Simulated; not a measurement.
# I(V) of Ti(0001) + 3 layers Ag(111) / 5.0 Å vacuum / Ti(0001), part 2 of 2

Aim: the current through Ti(0001) + 3 layers Ag(111) / 5.0 Å vacuum / Ti(0001) against voltage, with the density solved under bias.

unnamed code; plane-wave DFT, PBE, PAW files; density and current solved under bias between two reservoirs (Landauer), atoms on ideal sites; PAW set soft_1.

So far: Set-up; Current against voltage.

## Step 2: Current against voltage (continued)

The Hartree potential energy less that at 0 V, planar mean (0.5 V) oscillates, so the rows of the table below give means over windows of 10 Å about each position, cut where the curve ends. Its maxima inside the range that stand out by 2 % of the span (Å: eV): 5.5: 0.240, 30.9: 0.222, 35.2: 0.216, 37.3: 0.213, 42.3: -0.229. Its minima: 28.2: 0.202, 33.7: 0.191, 36.4: 0.198, 41.1: -0.290, 67.0: -0.276.

Table of Hartree potential energy less that at 0 V, planar mean by z; means over each step:

| z (Å) | 0.5 V (eV) | -0.5 V (eV) | 1 V (eV) | -1 V (eV) |
| --- | --- | --- | --- | --- |
| 0 | 0.114 | -0.119 | 0.232 | -0.216 |
| 10 | 0.233 | -0.237 | 0.468 | -0.457 |
| 20 | 0.224 | -0.221 | 0.453 | -0.431 |
| 30 | 0.208 | -0.156 | 0.409 | -0.385 |
| 40 | -0.0579 | 0.0338 | -0.119 | 0.0386 |
| 50 | -0.251 | 0.236 | -0.505 | 0.501 |
| 60 | -0.266 | 0.260 | -0.530 | 0.539 |
| 70 | -0.195 | 0.190 | -0.385 | 0.399 |

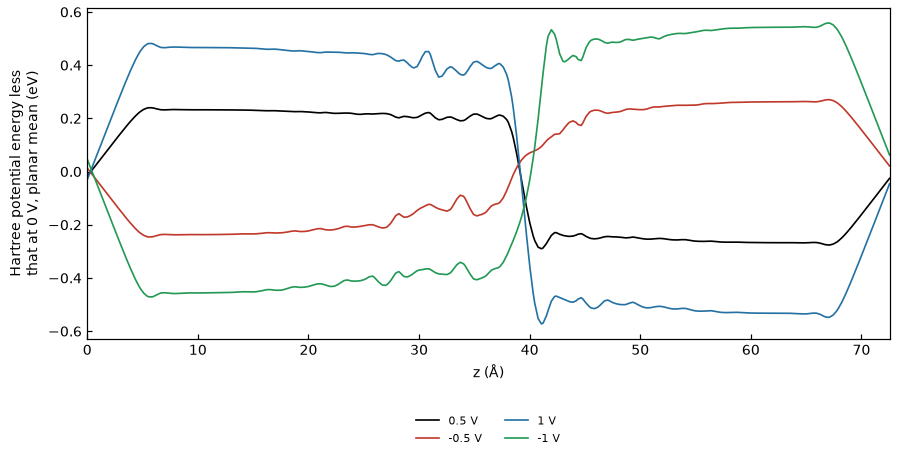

Hartree potential energy less that at 0 V, planar mean, plotted against z.

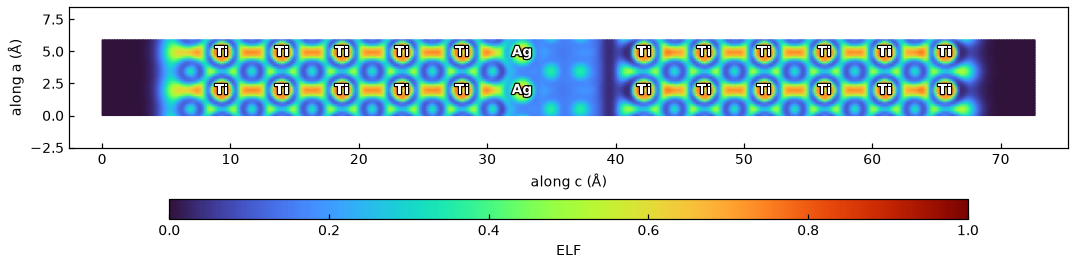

ELF in the ca plane at fractional y = 0.333, with atoms of Ti and Ag within 0.2 Å of it. It is the smooth field of the valence electrons, not physical close to the nuclei.

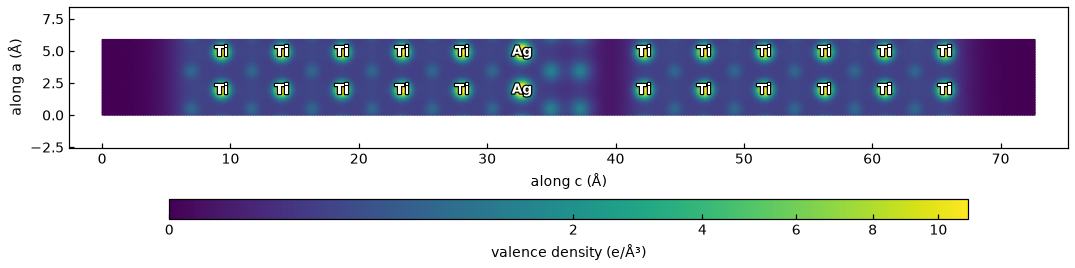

Valence density in the ca plane at fractional y = 0.333, with atoms of Ti and Ag within 0.2 Å of it. It is the smooth field of the valence electrons, not physical close to the nuclei. The colour scale is stretched toward low values.

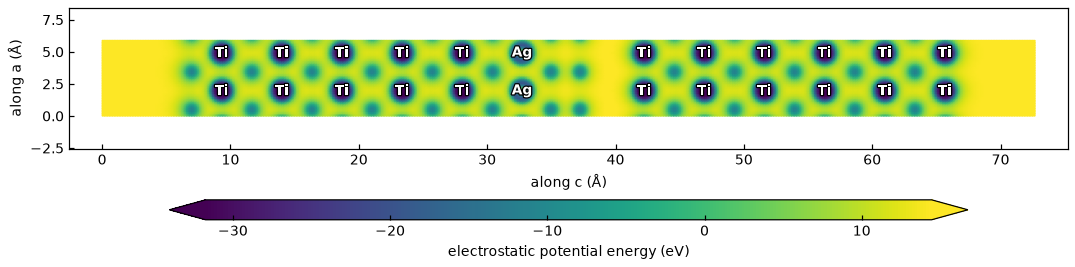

Electrostatic potential energy in the ca plane at fractional y = 0.333, with atoms of Ti and Ag within 0.2 Å of it. With pseudopotentials it is smooth inside the atoms' cores, unlike the true potential.

The biased cycles converged, and the potential of a lead differs from one period to the next by at most 56 meV, more than the few hundredths of an eV wanted.

By hand: at 1 V the transmission averages 0.0366 per spin between −V/2 and V/2, so I ≈ G0 T V = 7.748×10⁻⁵ S × 0.0366 × 1 V = 2.8e-6 A, against 2.7e-6 A from the program's sum.

## Step 3: Differences of the sweep

s

This step: plane-wave DFT, PBE, PAW files; density and current solved under bias between two reservoirs (Landauer), differences of the sweep; PAW set soft_1.

The dI/dV by differences by bias:

| bias (V) | dI/dV by differences (G0 a cell) |
| --- | --- |
| -0.750 | 0.0806 |
| -0.250 | 0.0166 |
| 0.250 | 0.0143 |
| 0.750 | 0.0557 |

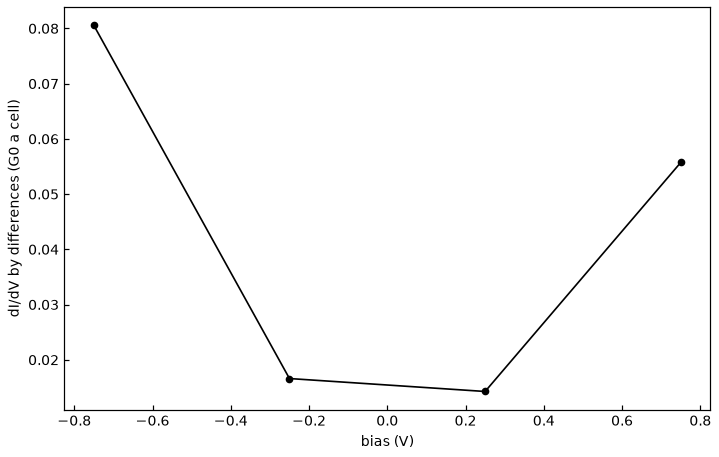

dI/dV by differences against bias.

Rectification, by row:

| \|V\| (V) | I(+V) / \|I(-V)\| |
| --- | --- |
| 0.5 | 0.859 |
| 1 | 0.7204 |

## Step 4: Results

```json
{
 "conductance at 0 V": "3.9e13 S/m²",
 "current density at -1 V": "-5.00e13 A/m²",
 "current density at -0.5 V": "-8.54e12 A/m²",
 "current density at 0.5 V": "7.34e12 A/m²",
 "current density at 1 V": "3.60e13 A/m²",
 "voltage drop at 1 V": "0.952 V"
}
```

What this shows: The junction passes 3.6e13 A/m² at 1 V and has a conductance of 3.9e13 S/m² at 0 V. With 0.038 G0 per surface cell the junction is in the tunnelling regime. 95.2 % of the bias falls between the cuts in the two leads at 1 V, the rest at the reservoirs. From 0.5 to 1 V in size, I/V changes by a factor of 2.5 on the positive branch (superlinear) and 2.9 on the negative one (superlinear). The conductance at 0 V is 2.7 times I/V at 0.5 V: the 0 V transmission averaged over ±0.25 eV is 0.040; the step from there to 0.014 is the change of the transmission under bias. The leads' potential fails to repeat by up to 56 meV, more than the few hundredths of an eV wanted. On every other k-point the current differs by up to 34 % (at -0.5 V), so the mesh isn't converged. Ag(111) is stretched by 2.1 % in plane to fit Ti(0001), at its own atomic volume.

Measured cost of a run of the study that this comes from (SCF and current under bias, PBE, Ti22Ag3, 25 atoms, k-mesh 8×8×1, cutoff 420 eV): 29 min on 4 threads of Arm Neoverse V1, shared host.

[Logs are printed without paths, hosts, clocks, repeated set-up lines and the standing remarks that a program may print on its own settings, such as how far it seeks lower states.]

[Hosts, paths, dates, database ids (printed as entryN), source tags and the programs' standing remarks are cut or masked in the printed files.]
